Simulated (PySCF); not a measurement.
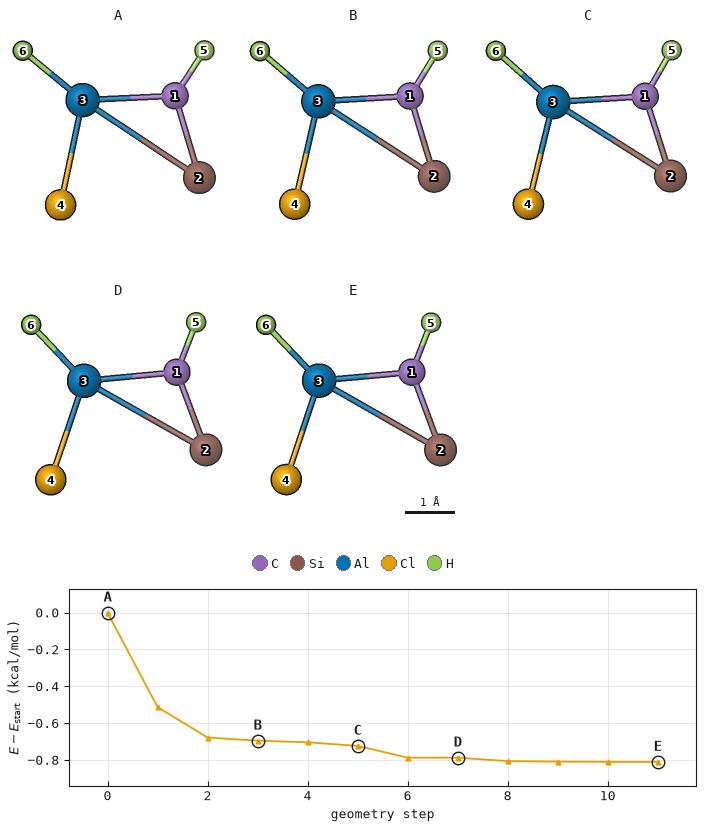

Frames of a relaxation of CH$_{2}$AlClSi, marked on the history of the run. A ball-and-stick model, seen face on.



The calculation used PySCF, RKS PBE0-D4/def2-TZVP, density fitting. 

### What happens along the run?

The atom that moves furthest after the best rigid fit is Cl4 (0.19 Å). Largest moves by element: Cl 0.19 Å, H 0.18 Å, Si 0.14 Å, Al 0.12 Å, C 0.05 Å. Near-neighbour distances that change, for instance: Si2–Cl4 2.897 → 3.218 Å, Al3–Cl4 2.187 → 2.129 Å, C1–Si2 1.744 → 1.694 Å, C1–H5 1.104 → 1.086 Å. Bond angles that change, for instance: Si2–Al3–H6 174.0° → 163.4°, Si2–Al3–Cl4 68.4° → 78.7°, C1–Al3–H6 138.0° → 128.6°. Over 11 geometry steps the energy falls by 0.81 kcal/mol. Cost: 2 min on 2 threads of Intel Xeon @ 2.60GHz (shared host). From step 0 to 3: H6 moves most (0.05 Å), energy −0.69 kcal/mol. From step 3 to 5: Si2 moves most (0.03 Å), energy −0.03 kcal/mol. From step 5 to 7: Cl4 moves most (0.16 Å), energy −0.06 kcal/mol. From step 7 to 11: Si2 moves most (0.02 Å), energy −0.02 kcal/mol.
